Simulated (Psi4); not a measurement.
**C2H4F3Si (charge +1): interaction calculation (part 1 of 3)**

- system: C2H4F3Si, charge +1, SMILES F[C+](F)F.C[SiH]
- method: SAPT(DFT)/jun-cc-pV(D+d)Z, RHF (Psi4 1.11)

The geometry comes from this level: GFN2-xTB.

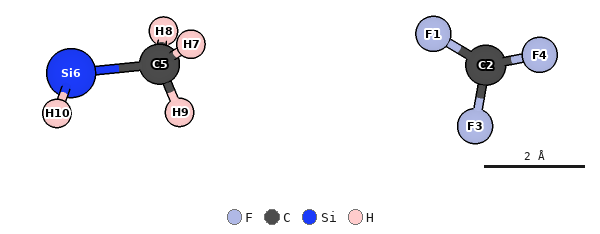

**Figure 1.** The structure as given in the input (ball-and-stick view, seen at a tilt; atoms are numbered from 1 in the order of the input). Bond lengths as drawn: C–F 1.30 Å, C–H 1.09 Å, C–Si 1.89 Å and H–Si 1.47 Å.

Summary

```json
{"quantity": "outcome", "value": "converged"}
{"quantity": "SCF energy", "value": "−664.822814 hartree"}
{"quantity": "basis functions", "value": "137"}
{"quantity": "hardware", "value": "1 thread of AMD EPYC (Zen 3), 192 GiB of memory available, shared host"}
{"quantity": "wall time", "value": "94 s"}
{"quantity": "peak memory", "value": "1.1 GiB"}
```

Input file (input.in)
```
memory 1.6 GB

molecule dimer {
  1 1
  F     -1.730130     2.935780    -0.569820
  C     -2.548170     3.423340    -1.460210
  F     -3.089610     2.537860    -2.241560
  F     -2.158280     4.519460    -2.030140
  --
  0 1
  C      1.185290    -1.798570     1.082000
  Si     2.184550    -3.309850     1.610570
  H      1.849080    -0.963460     0.852200
  H      0.491160    -1.470780     1.858220
  H      0.603350    -2.021830     0.186400
  H      3.212770    -3.851950     0.712350
  symmetry c1
  no_reorient
  no_com
}

set basis jun-cc-pV(D+d)Z
set scf_type df
set freeze_core true
set sapt_dft_functional pbe0
set sapt_dft_grac_shift_a 0.136
set sapt_dft_grac_shift_b 0.17

energy("sapt(dft)")
print_variables()
```

Run as:
```bash
psi4 input.in input.out -n 1
```

Log
```
Psi4 1.11 release

         ---------------------------------------------------------
                            SAPT(DFT) Procedure

         ---------------------------------------------------------

Warning! The default value of SAPT_DFT_EXCH_DISP_SCALE_SCHEME has changed from DISP to FIXED. Please be careful comparing results with earlier versions.

  ==> Algorithm <==

   SAPT DFT Functional             PBE0
   Monomer A GRAC Shift        0.136000
   Monomer B GRAC Shift        0.170000
   Delta HF                        True
   JK Algorithm                      DF

   Required computations:
     HF   (Dimer)
     HF   (Monomer A)
     HF   (Monomer B)
     DFT  (Monomer A)
     DFT  (Monomer B)

   => Loading Basis Set <=

    Name: JUN-CC-PV(D+D)Z
    Role: ORBITAL
    Keyword: BASIS

         ---------------------------------------------------------
                         SAPT(DFT): delta HF Dimer
         ---------------------------------------------------------
                                   SCF
                              RHF Reference
                        1 Threads,   1525 MiB Core
         ---------------------------------------------------------

  ==> Geometry <==

    Molecular point group: c1
    Full point group: C1

    Geometry (in Angstrom), charge = 1, multiplicity = 1:

       Center              X                  Y                   Z               Mass
    ------------   -----------------  -----------------  -----------------  -----------------
         F           -1.730130000000     2.935780000000    -0.569820000000    18.998403162730
         C           -2.548170000000     3.423340000000    -1.460210000000    12.000000000000
         F           -3.089610000000     2.537860000000    -2.241560000000    18.998403162730
         F           -2.158280000000     4.519460000000    -2.030140000000    18.998403162730
         C            1.185290000000    -1.798570000000     1.082000000000    12.000000000000
         SI           2.184550000000    -3.309850000000     1.610570000000    27.976926534650
         H            1.849080000000    -0.963460000000     0.852200000000     1.007825032230
         H            0.491160000000    -1.470780000000     1.858220000000     1.007825032230
         H            0.603350000000    -2.021830000000     0.186400000000     1.007825032230
         H            3.212770000000    -3.851950000000     0.712350000000     1.007825032230

  Running in c1 symmetry.

  Rotational constants: A =      0.27641  B =      0.00842  C =      0.00828 [cm^-1]
  Rotational constants: A =   8286.45676  B =    252.55520  C =    248.31339 [MHz]
  Nuclear repulsion =  226.898989062000140

  Charge       = 1
  Multiplicity = 1
  Electrons    = 56
  Nalpha       = 28
  Nbeta        = 28

  ==> Algorithm <==

  SCF Algorithm Type is DF.
  DIIS enabled.
  MOM disabled.
  Fractional occupation disabled.
  Guess Type is SAD.
  Energy threshold   = 1.00e-08
  Density threshold  = 1.00e-08
  Integral threshold = 1.00e-12

  ==> Primary Basis <==

  Basis Set: JUN-CC-PV(D+D)Z
    Blend: JUN-CC-PV(D+D)Z
    Number of shells: 63
    Number of basis functions: 137
    Number of Cartesian functions: 144
    Spherical Harmonics?: true
    Max angular momentum: 2

   => Loading Basis Set <=

    Name: (JUN-CC-PV(D+D)Z AUX)
    Role: JKFIT
    Keyword: DF_BASIS_SCF

  ==> Integral Setup <==

  DFHelper Memory: AOs need 0.069 GiB; user supplied 1.118 GiB.
  SCF_SUBTYPE=INCORE selected. In-core MEM_DF algorithm will be used.
  Using in-core AOs.

  ==> MemDFJK: Density-Fitted J/K Matrices <==

    J tasked:                   Yes
    K tasked:                   Yes
    wK tasked:                   No
    Memory [MiB]:              1144
    Algorithm:                 Core
    Schwarz Cutoff:           1E-12
    Mask sparsity (%):      25.4249
    Fitting Condition:        1E-10

   => Auxiliary Basis Set <=

  Basis Set: (JUN-CC-PV(D+D)Z AUX)
    Blend: JUN-CC-PVDZ-JKFIT
    Number of shells: 210
    Number of basis functions: 608
    Number of Cartesian functions: 695
    Spherical Harmonics?: true
    Max angular momentum: 3

  Minimum eigenvalue in the overlap matrix is 1.8097614780E-03.
  Reciprocal condition number of the overlap matrix is 2.8698549513E-04.
    Using symmetric orthogonalization.

  ==> Pre-Iterations <==

  SCF Guess: Superposition of Atomic Densities via on-the-fly atomic UHF (no occupation information).

   -------------------------
    Irrep   Nso     Nmo
   -------------------------
     A        137     137
   -------------------------
    Total     137     137
   -------------------------

  ==> Iterations <==

                           Total Energy        Delta E     RMS |[F,P]|

   @DF-RHF iter SAD:  -664.00648497937948   -6.64006e+02   0.00000e+00
   @DF-RHF iter   1:  -664.56445865458147   -5.57974e-01   5.22925e-03 ADIIS/DIIS
   @DF-RHF iter   2:  -663.90437411900768    6.60085e-01   7.49997e-03 ADIIS/DIIS
   @DF-RHF iter   3:  -664.76476118753772   -8.60387e-01   2.20290e-03 ADIIS/DIIS
   @DF-RHF iter   4:  -664.79985824188861   -3.50971e-02   1.27357e-03 ADIIS/DIIS
   @DF-RHF iter   5:  -664.81774270176834   -1.78845e-02   3.39466e-04 ADIIS/DIIS
   @DF-RHF iter   6:  -664.81927389314842   -1.53119e-03   6.46656e-05 DIIS
   @DF-RHF iter   7:  -664.81986710387287   -5.93211e-04   4.52740e-05 DIIS
   @DF-RHF iter   8:  -664.82128155374858   -1.41445e-03   1.49372e-04 ADIIS/DIIS
   @DF-RHF iter   9:  -664.82163462864037   -3.53075e-04   1.80061e-04 ADIIS/DIIS
   @DF-RHF iter  10:  -664.82156754678249    6.70819e-05   1.21846e-04 ADIIS/DIIS
   @DF-RHF iter  11:  -664.82259617459567   -1.02863e-03   9.64591e-05 DIIS
   @DF-RHF iter  12:  -664.82277234803269   -1.76173e-04   5.06399e-05 DIIS
   @DF-RHF iter  13:  -664.82281010560393   -3.77576e-05   1.85118e-05 DIIS
   @DF-RHF iter  14:  -664.82281381795190   -3.71235e-06   5.86292e-06 DIIS
   @DF-RHF iter  15:  -664.82281438133350   -5.63382e-07   1.07022e-06 DIIS
   @DF-RHF iter  16:  -664.82281439210180   -1.07683e-08   4.03434e-07 DIIS
   @DF-RHF iter  17:  -664.82281439524638   -3.14458e-09   4.46155e-08 DIIS
   @DF-RHF iter  18:  -664.82281439529106   -4.46789e-11   5.41018e-09 DIIS
  Energy and wave function converged.

  ==> Post-Iterations <==

    Orbital Energies [Eh]
    ---------------------

    Doubly Occupied:

       1A    -68.895601     2A    -26.703534     3A    -26.701927
       4A    -26.700348     5A    -11.919450     6A    -11.324292
       7A     -6.240533     8A     -4.344720     9A     -4.342509
      10A     -4.341640    11A     -2.077529    12A     -1.988571
      13A     -1.984220    14A     -1.278907    15A     -1.163989
      16A     -1.162608    17A     -1.108876    18A     -1.055403
      19A     -1.018213    20A     -1.016356    21A     -0.993439
      22A     -0.991547    23A     -0.978135    24A     -0.743480
      25A     -0.664375    26A     -0.661937    27A     -0.573234
      28A     -0.363470

    Virtual:

      29A     -0.304431    30A     -0.087098    31A     -0.071302
      32A     -0.063910    33A     -0.057545    34A     -0.054559
      35A     -0.023480    36A      0.000855    37A      0.013194
      38A      0.014676    39A      0.028177    40A      0.043282
      41A      0.044897    42A      0.077142    43A      0.083082
      44A      0.091662    45A      0.094629    46A      0.097783
      47A      0.103505    48A      0.125399    49A      0.130045
      50A      0.150717    51A      0.153075    52A      0.158424
      53A      0.176116    54A      0.186572    55A      0.188310
      56A      0.192801    57A      0.198947    58A      0.202232
      59A      0.238978    60A      0.296369    61A      0.303428
      62A      0.333291    63A      0.414644    64A      0.424904
      65A      0.448497    66A      0.459654    67A      0.483636
      68A      0.497051    69A      0.521887    70A      0.533685
      71A      0.548358    72A      0.595560    73A      0.610130
      74A      0.629783    75A      0.697509    76A      0.701266
      77A      0.787763    78A      0.798980    79A      0.865739
      80A      0.914704    81A      0.975624    82A      1.013487
      83A      1.060322    84A      1.062652    85A      1.194854
      86A      1.210665    87A      1.301123    88A      1.388554
      89A      1.389750    90A      1.425123    91A      1.444360
      92A      1.454045    93A      1.478838    94A      1.497589
      95A      1.515922    96A      1.530941    97A      1.533005
      98A      1.578016    99A      1.587268   100A      1.636489
     101A      1.802178   102A      1.804536   103A      1.805938
     104A      1.817187   105A      1.829009   106A      1.915279
     107A      1.923368   108A      2.097323   109A      2.159815
     110A      2.300211   111A      2.327960   112A      2.338279
     113A      2.343526   114A      2.579362   115A      2.687691
     116A      2.691081   117A      2.698638   118A      3.211143
     119A      3.238324   120A      3.265917   121A      3.348142
     122A      3.394811   123A      3.568002   124A      3.601396
     125A      3.601785   126A      3.604780   127A      3.614034
     128A      3.615059   129A      3.624282   130A      3.810472
     131A      3.816809   132A      3.831531   133A      4.146937
     134A      4.153653   135A      4.328722   136A      4.357618
     137A      4.361675

    Final Occupation by Irrep:
              A
    DOCC [    28 ]
    NA   [    28 ]
    NB   [    28 ]

  @DF-RHF Final Energy:  -664.82281439529106

   => Energetics <=

    Nuclear Repulsion Energy =            226.8989890620001404
    One-Electron Energy =               -1360.7659005361015261
    Two-Electron Energy =                 469.0440970788103527
    Total Energy =                       -664.8228143952910614

Computation Completed

Properties will be evaluated at   0.000000,   0.000000,   0.000000 [a0]

Properties computed using the SCF density matrix

 Multipole Moments:

 ------------------------------------------------------------------------------------
     Multipole            Electronic (a.u.)      Nuclear  (a.u.)        Total (a.u.)
 ------------------------------------------------------------------------------------

 L = 1.  Multiply by 2.5417464519 to convert [e a0] to [Debye]
 Dipole X            :         61.2830636          -64.7030887           -3.4200251
 Dipole Y            :        -80.3319447           85.1143985            4.7824538
 Dipole Z            :         34.9341195          -37.2007517           -2.2666321
 Magnitude           :                                                    6.3012742

 ------------------------------------------------------------------------------------

	total time  =          4 seconds =       0.07 minutes

   => Loading Basis Set <=

    Name: JUN-CC-PV(D+D)Z
    Role: ORBITAL
    Keyword: BASIS

         ---------------------------------------------------------
                       SAPT(DFT): delta HF Monomer A
         ---------------------------------------------------------
                                   SCF
                              RHF Reference
                        1 Threads,   1525 MiB Core
         ---------------------------------------------------------

  ==> Geometry <==

    Molecular point group: c1
    Full point group: C1

    Geometry (in Angstrom), charge = 1, multiplicity = 1:

       Center              X                  Y                   Z               Mass
    ------------   -----------------  -----------------  -----------------  -----------------
         F           -1.730130000000     2.935780000000    -0.569820000000    18.998403162730
         C           -2.548170000000     3.423340000000    -1.460210000000    12.000000000000
         F           -3.089610000000     2.537860000000    -2.241560000000    18.998403162730
         F           -2.158280000000     4.519460000000    -2.030140000000    18.998403162730
      Gh(C)           1.185290000000    -1.798570000000     1.082000000000    12.000000000000
      Gh(SI)          2.184550000000    -3.309850000000     1.610570000000    27.976926534650
      Gh(H)           1.849080000000    -0.963460000000     0.852200000000     1.007825032230
      Gh(H)           0.491160000000    -1.470780000000     1.858220000000     1.007825032230
      Gh(H)           0.603350000000    -2.021830000000     0.186400000000     1.007825032230
      Gh(H)           3.212770000000    -3.851950000000     0.712350000000     1.007825032230

  Running in c1 symmetry.

  Rotational constants: A =      0.27641  B =      0.00842  C =      0.00828 [cm^-1]
  Rotational constants: A =   8286.45676  B =    252.55520  C =    248.31339 [MHz]
  Nuclear repulsion =  124.535340062308435

  Charge       = 1
  Multiplicity = 1
  Electrons    = 32
  Nalpha       = 16
  Nbeta        = 16

   => Loading Basis Set <=

    Name: (JUN-CC-PV(D+D)Z AUX)
    Role: JKFIT
    Keyword: DF_BASIS_SCF

  Using user-supplied JK object.

Re-using passed JK object instead of rebuilding
  ==> Integral Setup <==

  Minimum eigenvalue in the overlap matrix is 1.8097614780E-03.
  Reciprocal condition number of the overlap matrix is 2.8698549513E-04.
    Using symmetric orthogonalization.

  ==> Iterations <==

                           Total Energy        Delta E     RMS |[F,P]|

   @DF-RHF iter SAD:  -335.64263268254456   -3.35643e+02   0.00000e+00
   @DF-RHF iter   1:  -335.58661186707286    5.60208e-02   4.59826e-03 ADIIS/DIIS
   @DF-RHF iter   2:  -335.70695940015531   -1.20348e-01   3.04713e-03 ADIIS/DIIS
   @DF-RHF iter   3:  -335.76452986288274   -5.75705e-02   4.66362e-04 ADIIS/DIIS
   @DF-RHF iter   4:  -335.76650470668841   -1.97484e-03   1.32618e-04 ADIIS/DIIS
   @DF-RHF iter   5:  -335.76688801592769   -3.83309e-04   3.05977e-05 DIIS
   @DF-RHF iter   6:  -335.76691373863764   -2.57227e-05   5.68265e-06 DIIS
   @DF-RHF iter   7:  -335.76691452537091   -7.86733e-07   2.44880e-06 DIIS
   @DF-RHF iter   8:  -335.76691459787003   -7.24991e-08   7.92186e-07 DIIS
   @DF-RHF iter   9:  -335.76691460966691   -1.17969e-08   1.12838e-07 DIIS
   @DF-RHF iter  10:  -335.76691460989815   -2.31239e-10   2.93573e-08 DIIS
   @DF-RHF iter  11:  -335.76691460991970   -2.15437e-11   6.46744e-09 DIIS
  Energy and wave function converged.

  ==> Post-Iterations <==

    Final Occupation by Irrep:
              A
    DOCC [    16 ]
    NA   [    16 ]
    NB   [    16 ]

  @DF-RHF Final Energy:  -335.76691460991970

   => Energetics <=

    Nuclear Repulsion Energy =            124.5353400623084354
    One-Electron Energy =                -703.5501864580007805
    Two-Electron Energy =                 243.2479317857725789
    Total Energy =                       -335.7669146099196951

Computation Completed

Properties will be evaluated at   0.000000,   0.000000,   0.000000 [a0]
```
